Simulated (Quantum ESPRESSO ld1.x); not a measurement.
U¹⁰⁺ (Z = 92, 82 electrons) in the configuration [Xe] 4f14 5d10 6s2 6p2 (high spin). Theory: scalar-relativistic Kohn-Sham, LDA (Slater exchange, VWN5 correlation), spin-polarised, spherical densities, point nucleus (computed with Quantum ESPRESSO ld1.x 7.5).

```
 &input
    atom='U',
    iswitch=1,
    rel=1,
    lsd=1,
    dft='SLA-VWN',
    config='[Hg] 6p2 7s0 5f0 6d0',
    verbosity='high',
    prefix='ld1',
    max_out_wfc=37,
    file_charge='ld1.rho',
 /
```

Launched with:
```bash
OMP_NUM_THREADS=1 ld1.x < ld1.in > ld1.out
```

Wanted: the number of electrons inside radius r (solid) and the radial density 4πr²ρ (dashed).

The count levels off at 82 electrons. Half of them lie within 0.302 bohr, 90 % within 0.957 bohr and 99 % within 1.80 bohr. The radial density has minima at 0.0173, 0.0747 and 0.208 bohr, where the count stands at 1.8, 10.8 and 30.0; these part the shells that the density resolves.

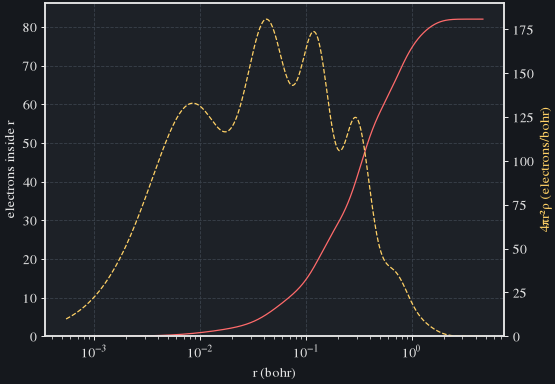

Timing: the run behind this took 1 s of wall time on one thread of Intel Xeon at 2.6 GHz. The host was shared with other jobs.
